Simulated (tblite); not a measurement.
# One shape, several levels: doublet BSiH5SO+

Aim: a comparison of 3 runs (GFN2-xTB, GFN1-xTB, IPEA1-xTB) of doublet BSiH5SO+. 

The results are computed with tblite 0.8.0.

## Step 1: The structure to begin with

The species is BSiH5SO+ (9 atoms), meant as a doublet with charge +1. SMILES of the parent species: `OB([SiH3])S`. The shape is that of a GFN2-xTB optimisation. This is one conformer, not always the lowest. That shape belongs to the parent species and isn't relaxed for this state.

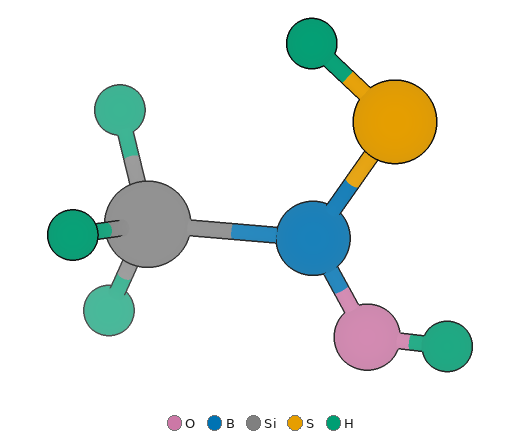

Viewed from a chosen angle; oxygen pink, boron blue, silicon grey, sulfur amber, hydrogen teal.

## Step 2: Energy and forces at GFN2-xTB (run 1)

Input file geom.xyz:

```xyz
9

O     -0.437860     0.775070    -1.688040
B     -0.478230     0.349700    -0.427520
Si     1.096490    -0.596100     0.307690
S     -1.986750     0.690170     0.558390
H     -1.184390     1.247820    -2.063510
H      1.896280     0.268720     1.187970
H      1.998310    -1.112850    -0.722500
H      0.710690    -1.737290     1.155470
H     -1.614560     0.114770     1.692070
```

Input file script.py:

```python
import json
import numpy as np
from ase.io import read
from tblite.ase import TBLite
from ase.units import kcal, mol as mol_
from ase.units import Debye

system = read("geom.xyz")
start = system.get_positions()

system.calc = TBLite(method="GFN2-xTB", charge=1, multiplicity=2, accuracy=0.1)
print(f"Energy: {system.get_potential_energy() / (kcal / mol_):.6f} kcal/mol")
print(f"Dipole: {np.linalg.norm(system.get_dipole_moment()) / Debye:.4f} D")
for a, q in zip(system, system.get_charges()):
    print(f"{a.symbol}{a.index + 1} {q:+.4f}")
print("Forces (eV/angstrom):")
for a, F in zip(system, system.get_forces()):
    print(f"{a.symbol:<2} {F[0]:11.6f} {F[1]:11.6f} {F[2]:11.6f}")
json.dump(dict(energy=system.get_potential_energy(), forces=system.get_forces().tolist(), dipole=system.get_dipole_moment().tolist(), charges=system.get_charges().tolist(),
               symbols=system.get_chemical_symbols(), start=start.tolist(), final=system.positions.tolist()), open("results.json", "w"))
```

Started as:

```
$ python script.py
```

Log:

```text
------------------------------------------------------------
  cycle        total energy    energy error   density error
------------------------------------------------------------
      1     -12.24167495884  -1.2326927E+01   2.9188419E-01
      2     -12.26642768678  -2.4752728E-02   2.1963534E-01
      3     -12.32538154503  -5.8953858E-02   1.7883685E-01
      4     -12.37117447019  -4.5792925E-02   1.3641047E-01
      5     -12.36141252354   9.7619467E-03   1.0464916E-01
      6     -12.38056146705  -1.9148944E-02   6.9905096E-02
      7     -12.38358066244  -3.0191954E-03   2.0655356E-02
      8     -12.38389054134  -3.0987890E-04   5.2664781E-03
      9     -12.38382938672   6.1154619E-05   7.8321622E-03
     10     -12.38404054796  -2.1116125E-04   3.2931598E-03
     11     -12.38405803448  -1.7486521E-05   3.8703693E-04
     12     -12.38405693238   1.1021055E-06   9.0456609E-04
     13     -12.38405818835  -1.2559738E-06   2.5089330E-04
     14     -12.38405825058  -6.2228558E-08   1.9198571E-04
     15     -12.38405828922  -3.8643211E-08   1.2272964E-04
     16     -12.38405831065  -2.1424754E-08   1.9418249E-05
     17     -12.38405831066  -1.2601475E-11   1.7762371E-05
     18     -12.38405831115  -4.9037752E-10   3.0963378E-06
     19     -12.38405831116  -8.4376950E-12   2.0166118E-06
     20     -12.38405831117  -6.0005334E-12   2.9169639E-07
------------------------------------------------------------

 total:                                   0.019 sec
Energy: -7771.113915 kcal/mol
Dipole: 1.3951 D
O1 -0.3550
B2 +0.3344
Si3 +0.4854
S4 -0.0595
H5 +0.3786
H6 +0.0033
H7 +0.0177
H8 -0.0116
H9 +0.2066
Forces (eV/angstrom):
O     0.140593   -0.681924    1.760446
B    -1.468128    1.343453   -1.887154
Si    1.489554   -0.931886    0.720436
S     0.710474   -0.312676   -0.023796
H     0.118166    0.083669   -0.402289
H    -0.242405    0.361144   -0.027628
H    -0.201211    0.116835   -0.372174
H    -0.385467    0.049523   -0.057744
H    -0.161576   -0.028136    0.289903
```

Run time: 3.9 s. Hardware: 1 thread of Intel Xeon at 2.50GHz (Skylake/Cascade Lake), shared host; peak memory 0.087 GiB.

## Step 3: Energy and forces at GFN1-xTB (run 2)

Input file input.xyz:

```xyz
9

O     -0.437860     0.775070    -1.688040
B     -0.478230     0.349700    -0.427520
Si     1.096490    -0.596100     0.307690
S     -1.986750     0.690170     0.558390
H     -1.184390     1.247820    -2.063510
H      1.896280     0.268720     1.187970
H      1.998310    -1.112850    -0.722500
H      0.710690    -1.737290     1.155470
H     -1.614560     0.114770     1.692070
```

Input file calc.py:

```python
"""GFN1-xTB energy and gradient"""
import json
import numpy as np
from tblite.interface import Calculator
from tblite.interface import symbols_to_numbers

symbols = list(map(str, np.loadtxt("input.xyz", skiprows=2, usecols=0, dtype=str, ndmin=1)))
numbers = np.array(symbols_to_numbers(symbols))
positions = np.loadtxt("input.xyz", skiprows=2, usecols=(1, 2, 3), ndmin=2) / 0.52917721

calc = Calculator("GFN1-xTB", numbers, positions, charge=1, uhf=1)
calc.set("verbosity", 0)
calc.set("accuracy", 0.1)
wfn = calc.singlepoint()

print(f"E(total): {wfn.get('energy') * 27.211386:.8f} eV")
eps = np.atleast_2d(wfn.get("orbital-energies")) * 27.211386
occ = np.atleast_2d(wfn.get("orbital-occupations"))
filled = occ.sum(axis=0) if eps.shape[0] == 1 else occ[0]
homo = np.nonzero(filled > 0.5)[0].max()
print("  MO   occupation   energy/eV")
for i in range(max(0, homo - 4), min(eps.shape[1], homo + 5)):
    print(f"{i + 1:4d} {filled[i]:10.4f} {eps[0, i]:12.4f}")
mu = wfn.get("dipole") * 2.541746
print(f"Dipole moment: {np.linalg.norm(mu):.4f} D, components " + " ".join(f"{c:.4f}" for c in mu))
q = wfn.get("charges")
g = wfn.get("gradient")
print("atom     charge      dE/dx        dE/dy        dE/dz   (Eh/bohr)")
for i, s in enumerate(symbols):
    print(f"{s:<2}{i + 1:<3} {q[i]:9.4f} {g[i, 0]:12.7f} {g[i, 1]:12.7f} {g[i, 2]:12.7f}")
print(f"gradient norm {np.linalg.norm(g):.6f} Eh/bohr")
out = {k: np.asarray(wfn.get(k)).tolist() for k in ("energy", "gradient", "charges", "dipole", "orbital-energies", "orbital-occupations")}
out.update(symbols=symbols, positions=(positions * 0.529177210903).tolist())
json.dump(out, open("results.json", "w"))
```

Started as:

```
$ python calc.py
```

Log:

```text
E(total): -378.48493466 eV
  MO   occupation   energy/eV
   8     2.0000     -19.4494
   9     2.0000     -17.9144
  10     2.0000     -17.8523
  11     2.0000     -17.6045
  12     1.0000     -16.9853
  13     0.0000     -13.1875
  14     0.0000     -10.9051
  15     0.0000     -10.8099
  16     0.0000     -10.2443
Dipole moment: 2.5793 D, components -2.3072 1.1369 -0.1922
atom     charge      dE/dx        dE/dy        dE/dz   (Eh/bohr)
O 1     -0.4855   -0.0082835    0.0092296   -0.0154680
B 2      0.4994    0.0423374   -0.0247437    0.0146110
Si3      0.4451   -0.0274098    0.0183490   -0.0159530
S 4     -0.0686   -0.0251929    0.0111287    0.0013044
H 5      0.4300    0.0004360   -0.0030974    0.0080208
H 6     -0.0086    0.0041879   -0.0050066    0.0016484
H 7      0.0111    0.0038666   -0.0023073    0.0056573
H 8     -0.0290    0.0048436   -0.0018121    0.0020386
H 9      0.2061    0.0052148   -0.0017401   -0.0018596
gradient norm 0.073145 Eh/bohr
```

Wall time 0.58 s (1 thread of Intel Xeon at 2.50GHz (Skylake/Cascade Lake), shared host).

## Step 4: Energy and forces at IPEA1-xTB (run 3)

Input file script.py:

```python
import json
import numpy as np
from tblite.interface import Calculator

symbols = ["O", "B", "Si", "S", "H", "H", "H", "H", "H"]
numbers = np.array([8, 5, 14, 16, 1, 1, 1, 1, 1])
positions = np.array([
    [-0.437860, 0.775070, -1.688040],
    [-0.478230, 0.349700, -0.427520],
    [1.096490, -0.596100, 0.307690],
    [-1.986750, 0.690170, 0.558390],
    [-1.184390, 1.247820, -2.063510],
    [1.896280, 0.268720, 1.187970],
    [1.998310, -1.112850, -0.722500],
    [0.710690, -1.737290, 1.155470],
    [-1.614560, 0.114770, 1.692070],
]) / 0.529177210903

tb = Calculator("IPEA1-xTB", numbers, positions, charge=1, uhf=1)
tb.set("accuracy", 0.1)
tb.add("spin-polarization", 1.0)
result = tb.singlepoint()

print(f"Energy: {result.get('energy') * 2625.4996:.8f} kJ/mol")
eps = np.atleast_2d(result.get("orbital-energies")) * 27.211386
occ = np.atleast_2d(result.get("orbital-occupations"))
filled = occ.sum(axis=0) if eps.shape[0] == 1 else occ[0]
homo = np.nonzero(filled > 0.5)[0].max()
print("  MO   occupation   energy/eV")
for i in range(max(0, homo - 4), min(eps.shape[1], homo + 5)):
    print(f"{i + 1:4d} {filled[i]:10.4f} {eps[0, i]:12.4f}")
mu = result.get("dipole") * 2.541746
print(f"Dipole moment: {np.linalg.norm(mu):.4f} D, components " + " ".join(f"{c:.4f}" for c in mu))
q = result.get("charges")
g = result.get("gradient")
print("atom     charge      dE/dx        dE/dy        dE/dz   (Eh/bohr)")
for i, s in enumerate(symbols):
    print(f"{s:<2}{i + 1:<3} {q[i]:9.4f} {g[i, 0]:12.7f} {g[i, 1]:12.7f} {g[i, 2]:12.7f}")
print(f"gradient norm {np.linalg.norm(g):.6f} Eh/bohr")
out = {k: np.asarray(result.get(k)).tolist() for k in ("energy", "gradient", "charges", "dipole", "orbital-energies", "orbital-occupations")}
out.update(symbols=symbols, positions=(positions * 0.529177210903).tolist())
json.dump(out, open("results.json", "w"))
```

Started as:

```
$ python script.py
```

Log:

```text
------------------------------------------------------------
  cycle        total energy    energy error   density error
------------------------------------------------------------
      1     -14.12686873237  -1.4262100E+01   2.9555230E-01
      2     -14.19710835923  -7.0239627E-02   2.2955757E-01
      3     -14.29180834017  -9.4699981E-02   1.3515410E-01
      4     -14.32266688729  -3.0858547E-02   3.8146938E-02
      5     -14.32781120431  -5.1443170E-03   1.9151357E-02
      6     -14.32815590826  -3.4470395E-04   9.9287771E-03
      7     -14.32839797051  -2.4206225E-04   4.1585801E-03
      8     -14.32842205344  -2.4082926E-05   1.6865397E-03
      9     -14.32842627398  -4.2205465E-06   4.7403900E-04
     10     -14.32842708074  -8.0676110E-07   1.6613547E-04
     11     -14.32842721125  -1.3050452E-07   3.7490714E-05
     12     -14.32842721234  -1.0950849E-09   1.2594776E-05
     13     -14.32842721251  -1.7102586E-10   5.1388586E-06
     14     -14.32842721255  -3.9642956E-11   2.1943282E-06
     15     -14.32842721256  -8.5993435E-12   6.1463307E-07
------------------------------------------------------------

 total:                                   0.072 sec
Energy: -37619.27991521 kJ/mol
  MO   occupation   energy/eV
   8     1.0000     -19.1786
   9     1.0000     -17.3646
  10     1.0000     -17.3238
  11     1.0000     -16.9814
  12     1.0000     -16.6835
  13     0.0000     -12.2522
  14     0.0000     -11.8865
  15     0.0000     -10.4749
  16     0.0000     -10.0023
Dipole moment: 3.0969 D, components -2.7310 1.4376 -0.2567
atom     charge      dE/dx        dE/dy        dE/dz   (Eh/bohr)
O 1     -0.1996   -0.0063088    0.0199437   -0.0463285
B 2      0.1278    0.0306324   -0.0326585    0.0483605
Si3      0.3807   -0.0291359    0.0217228   -0.0221597
S 4      0.0691   -0.0257119    0.0155520   -0.0085305
H 5      0.3421    0.0039152   -0.0070456    0.0132500
H 6      0.0263    0.0083048   -0.0002349    0.0059592
H 7      0.0368    0.0076418   -0.0040906    0.0007539
H 8      0.0069    0.0014034   -0.0078029    0.0064090
H 9      0.2098    0.0092590   -0.0053861    0.0022861
gradient norm 0.101783 Eh/bohr
```

Run time: 0.8 s. Hardware: 1 thread of Intel Xeon at 2.50GHz (Skylake/Cascade Lake), shared host.

## Step 5: Overview of the runs

```csv
run,level,spin polarization,energy (Eh),largest force (eV/Å),wall time
1,GFN2-xTB,–,-12.384058,2.743,3.9 s
2,GFN1-xTB,–,-13.909065,2.631,0.58 s
3,IPEA1-xTB,1,-14.328427,3.389,0.8 s
```

## Step 6: What came out

| quantity | value |
| --- | --- |
| run 3: total energy | -14.32843 Eh |
| run 3: HOMO energy (α spin) | -16.68 eV |
| run 3: LUMO energy (α spin) | -12.25 eV |
| run 3: largest force on an atom | 3.389 eV/Å |

All runs together took 5.3 s, the longest 3.9 s.
